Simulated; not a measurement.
# GeH2 (model cell, started as rutile), mode at q = (-0.5, -0.5, -0.5) of 785.9i cm⁻¹, pattern of space group no. 122: energy from the parent against largest atomic shift, fitted and tested on a withheld row

System: GeH2 (model cell, started as rutile), mode at q = (-0.5, -0.5, -0.5) of 785.9i cm⁻¹, pattern of space group no. 122, 4 Ge and 8 H in the cell. Cell as run: a = 5.403, b = 5.403, c = 5.403 Å, angles 111.2, 68.8, 74.0°, 12 atoms. From the study “GeH2 (model cell, started as rutile): following an unstable mode”.

Method: DFT PBEsol, scalar-relativistic, plane waves, PAW. Settings shared by all rows: cutoff 420 eV, Methfessel-Paxton occupations, smearing width 0.15 eV. Each path keeps the symmetry of its pattern, so a lower phase may lie along a pattern not tried. The q mesh stands for a supercell only 6.5 Å across, so branches between the solved wavevectors are rough. The starting cell was built on a prototype and not taken from a measurement, so the phase need not exist.

The table, with one value held back:

| largest atomic shift (Å) | energy from the parent (meV/atom) |
| --- | --- |
| 0 | 0.00 |
| 0.04 | -1.00 |
| 0.08 | -3.79 |
| 0.14 | -11.10 |
| 0.22 | -24.14 |
| 0.32 | -40.83 |
| 0.45 | -45.80 |
| 0.6 | ? |

**Question.** Fit the rows given and predict the energy from the parent at largest atomic shift = 0.6 Å.

**Law.** Measured from the parent, where it is zero, the energy is expanded in even powers of the amplitude, as for a mode whose two signs are alike. In symbols, E = c2 u² + c4 u⁴ + c6 u⁶, with energy from the parent in meV/atom.

**Fit.** Least squares on 6 rows gives c2 = -599.379, c4 = 2084.81 and c6 = -1194.48.

| largest atomic shift (Å) | computed | fit | computed − fit |
| --- | --- | --- | --- |
| 0.04 | -1.00 | -0.954 | -0.046 |
| 0.08 | -3.79 | -3.751 | -0.039 |
| 0.14 | -11.10 | -10.956 | -0.144 |
| 0.22 | -24.14 | -24.262 | 0.122 |
| 0.32 | -40.83 | -40.798 | -0.032 |
| 0.45 | -45.80 | -45.803 | 0.003 |

The quadratic term is negative, so the parent is unstable along this mode; the fit's minimum lies at u = 0.41 Å, 47.5 meV/atom down.

**Prediction.** At largest atomic shift = 0.6 Å the law predicts -1.315 meV/atom. The computed value is 15.78 meV/atom, 17.095 above the prediction (1300.3 % of it). The row lies beyond the fitted rows, so this is an extrapolation. The miss is 210 times the rms residual of the fit, 0.082.

So the prediction fails: the law follows the fitted rows but not this one.

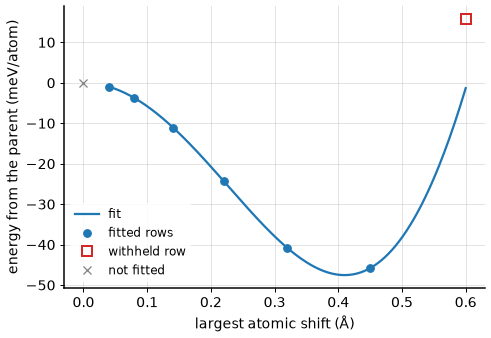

The rows, the fitted law and the withheld row.

Measured cost of this study's runs, whether or not they are used above (PBEsol, GeH2, cutoff 420 eV), all on 8 threads of Arm Neoverse V2, shared host:

| run | atoms | charge | k-mesh | q-mesh | runs | wall time |
| --- | --- | --- | --- | --- | --- | --- |
| SCF | 6 | 0 | 4×4×6 | – | 1 | 0.73 s |
| cell relaxation | 6 | 0 | 4×4×6 | – | 1 | 5.7 s |
| cell relaxation | 6 | 0 | 8×8×10 | – | 2 | 4.3 to 6.3 s each |
| SCF | 6 | 0 | 8×8×10 | – | 1 | 1.9 s |
| DFPT phonons | 6 | 0 | 8×8×10 | 2×2×2 | 1 | 88 s |
| SCF | 12 | 0 | 8×8×6 | – | 25 | 2.2 to 15 s each |
| cell relaxation | 12 | 0 | 8×8×6 | – | 4 | 26 to 52 s each |
| cell relaxation | 12 | -1 | 8×8×6 | – | 1 | 56 s |
| SCF | 12 | 0 | 8×8×8 | – | 18 | 2.1 to 14 s each |
| cell relaxation | 12 | 0 | 8×8×8 | – | 1 | 33 s |
| SCF | 12 | +1 | 8×8×8 | – | 1 | 4 s |

[Hosts, paths, dates, database ids (printed as entryN), source tags and the programs' standing remarks are cut or masked in the printed files.]
